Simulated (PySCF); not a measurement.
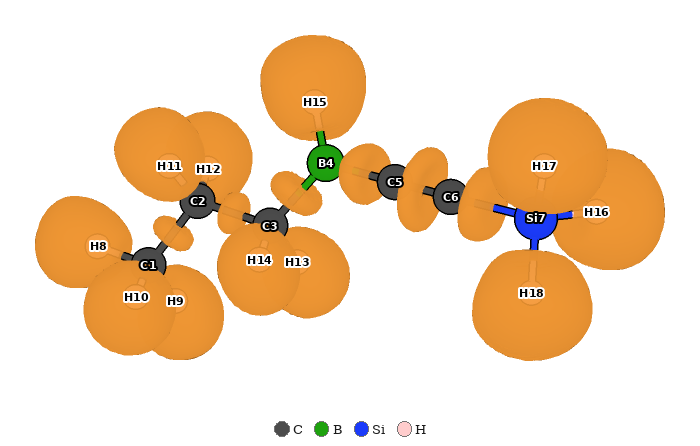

Figure 1: C₅H₁₁BSi (SMILES CCCBC#C[SiH3]). Isosurface of the electron localisation function at 0.85 (orange), seen at a tilt. Only the valence region is drawn (cores and ρ < 0.01 e/Å³ removed).

Geometry: GFN2-xTB.

Level of theory: CAM-B3LYP/def2-SVPD, SCF density, gas phase (PySCF).

Input

```
{"job": {"kind": "uv", "xc": "CAM-B3LYP", "basis": "def2-SVPD", "nstates": 8, "ntriplets": 3}, "charge": 0, "multiplicity": 1}
C     -3.397065    -0.471041    -0.537830
C     -2.364930     0.292935     0.284560
C     -0.933978    -0.002374    -0.171179
B      0.210793     0.765941     0.597983
C      1.644928     0.425604     0.311317
C      2.809232     0.150964     0.093264
Si     4.583098    -0.255053    -0.223324
H     -4.405669    -0.233646    -0.205913
H     -3.315252    -0.212864    -1.592144
H     -3.247639    -1.544695    -0.437370
H     -2.473012     0.020578     1.336839
H     -2.558840     1.364497     0.200932
H     -0.849216     0.242393    -1.236864
H     -0.762268    -1.082672    -0.120942
H     -0.030161     1.604955     1.381610
H      5.161770     0.847808    -0.995960
H      5.263025    -0.396409     1.067100
H      4.656423    -1.510605    -0.977064
```

Command:

```sh
OMP_NUM_THREADS=1 python probes_run.py task.json out
```

> Identify the bonds, lone pairs and shells in this picture.

At this value the surface marks out two regions between bonded B–C atoms (shared pairs), three regions between bonded C–C atoms (shared pairs), one region between bonded C–Si atoms (shared pairs) and eleven regions around hydrogen nuclei.

Values along some short contacts:
C–C (1.22 Å): the ELF peaks at about 0.85 between the atoms; a multiple bond. C–B (1.50 Å): the ELF peaks at about 1 between the atoms, as expected for localised, covalent bonding.

Timing: the TDDFT CAM-B3LYP/def2-SVPD run behind this (18 atoms in its input) took 1.8 min (wall time) on one thread of Arm Neoverse N1, with a peak memory of 1.1 GiB. The host was shared with other jobs.
